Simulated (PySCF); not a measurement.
**C3H2ClN: spin–spin coupling calculation**

- system: C3H2ClN (2-chloroacrylonitrile)
- method: OLYP/6-311G** indirect spin-spin coupling, non-relativistic, gas phase (PySCF 2.14.0)

The geometry comes from this level: GFN2-xTB. Figures and captions count atoms from 1; the log counts them from 0 in places.

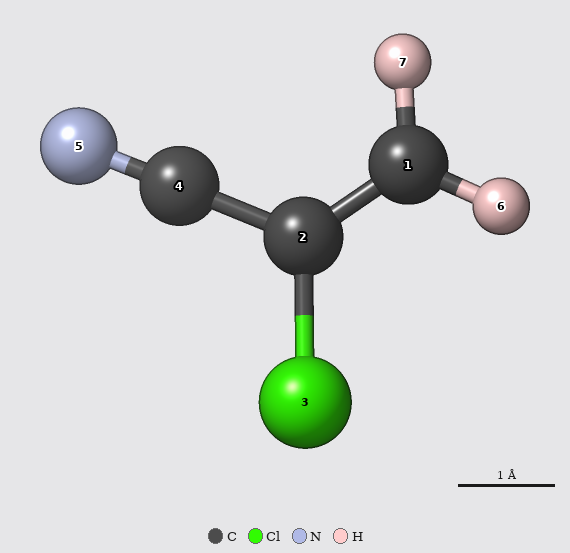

Fig. 1: The structure as given in the input (ball-and-stick view, seen on its broad side; atoms are numbered from 1 in the order of the input). Bond lengths as drawn: C–C 1.33 to 1.42 Å, C–Cl 1.74 Å, C–H 1.08 Å and C–N 1.15 Å.

## Input
```
{"job": {"kind": "j", "xc": "OLYP", "basis": "6-311G**"}, "charge": 0, "multiplicity": 1}
C     -1.056280    -0.202243     0.121897
C      0.143148     0.358787     0.013220
Cl     0.404697     2.070611     0.156201
C      1.327252    -0.377704    -0.228309
N      2.292559    -0.961846    -0.423512
H     -1.937635     0.385643     0.305514
H     -1.170406    -1.268344     0.027911
```

The first line tells a small driver script what to run in PySCF; the rest is the geometry in Å.

Run on 1 CPU thread, shared host.

Run as:
```bash
OMP_NUM_THREADS=1 python <driver script> task.json out
```

## Output
```
coarse grid: 7184 points
cycle   1  E = -630.3970234210  dE =  6.144e-01  |g| = 4.883e-01  |ddm| = 2.583e+00
cycle   2  E = -630.0793434054  dE =  3.177e-01  |g| = 1.263e+00  |ddm| = 1.701e+00
cycle   3  E = -630.4380365051  dE = -3.587e-01  |g| = 2.401e-01  |ddm| = 1.285e+00
cycle   4  E = -630.4494103844  dE = -1.137e-02  |g| = 9.759e-02  |ddm| = 2.155e-01
cycle   5  E = -630.4512091151  dE = -1.799e-03  |g| = 5.368e-02  |ddm| = 1.251e-01
cycle   6  E = -630.4520803468  dE = -8.712e-04  |g| = 4.472e-03  |ddm| = 5.190e-02
cycle   7  E = -630.4520841618  dE = -3.815e-06  |g| = 2.526e-03  |ddm| = 1.085e-02
final grid: 67112 points
cycle   8  E = -630.4450529314  dE = -8.357e-05  |g| = 1.038e-02  |ddm| = 4.631e-02
cycle   9  E = -630.4450436942  dE =  9.237e-06  |g| = 1.107e-02  |ddm| = 2.219e-02
cycle  10  E = -630.4450713845  dE = -2.769e-05  |g| = 3.074e-03  |ddm| = 1.422e-02
cycle  11  E = -630.4450731255  dE = -1.741e-06  |g| = 1.715e-03  |ddm| = 3.846e-03
cycle  12  E = -630.4450737497  dE = -6.242e-07  |g| = 2.810e-04  |ddm| = 1.133e-03
cycle  13  E = -630.4450737681  dE = -1.835e-08  |g| = 9.369e-05  |ddm| = 3.611e-04
cycle  14  E = -630.4450737704  dE = -2.302e-09  |g| = 3.085e-05  |ddm| = 1.111e-04
cycle  15  E = -630.4450737706  dE = -2.143e-10  |g| = 1.303e-05  |ddm| = 3.285e-05
```

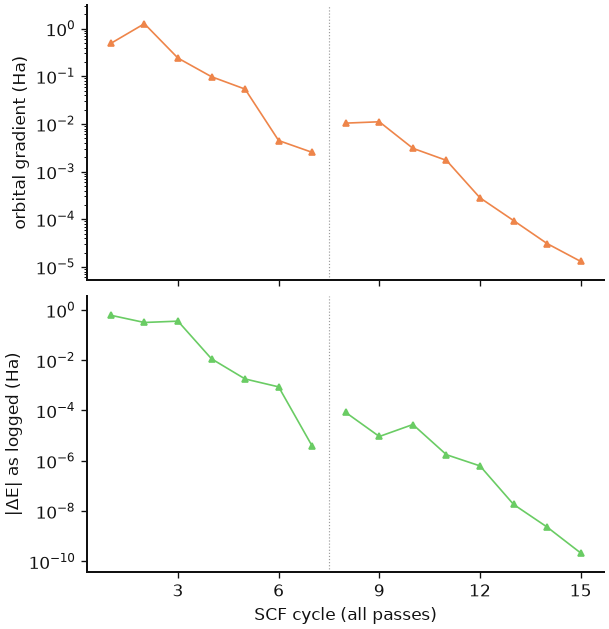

Fig. 2: Convergence of the self-consistent field: orbital gradient and size of the energy change against the SCF cycle. The dotted line marks the change from a coarse to the final integration grid. The first 7 cycles use a coarse grid, the final grid takes over at cycle 8, and the field converges after 15 cycles in all.

```
converged SCF energy = -630.4450737706

Indirect spin-spin couplings (Hz)
  i      j    bonds     total        FC       PSO       DSO        SD
  0 C    1 C    1     92.895    97.067    -7.589     0.228     3.189
  0 C    3 C    2      4.154     4.413     0.094    -0.010    -0.343
  0 C    4 N    3     -1.341    -0.444    -0.032     0.041    -0.906
  0 C    5 H    1    154.207   152.726     0.295     0.662     0.523
  0 C    6 H    1    154.031   152.594     0.281     0.647     0.510
  1 C    3 C    1    100.340   101.714    -2.219     0.323     0.522
  1 C    4 N    2      4.445     4.155    -0.115     0.059     0.347
  1 C    5 H    2     -6.953    -5.554    -0.997    -0.330    -0.073
  1 C    6 H    2      6.582     8.147    -1.079    -0.332    -0.154
  3 C    4 N    1    -10.955    -6.790     0.533    -0.019    -4.680
  3 C    5 H    3     11.703    11.586     0.419    -0.440     0.137
  3 C    6 H    3      5.473     5.411    -0.016     0.135    -0.057
  4 N    6 H    4      0.229     0.129    -0.011     0.078     0.032
  5 H    6 H    2     -4.696    -4.846     3.391    -3.521     0.280
```

## Results in brief

| quantity | value |
| --- | --- |
| outcome | converged |
| total energy | −630.445074 hartree |
| HOMO | −6.97 eV |
| LUMO | −2.62 eV |
| dipole moment | 3.30 D |
| wall time | 7.8 s |
| peak memory | 0.39 GiB |

## Remarks

Settings chosen away from the usual ones: OLYP/6-311G**.

Hardware: one thread of Arm Neoverse V2. The machine was shared with other jobs.
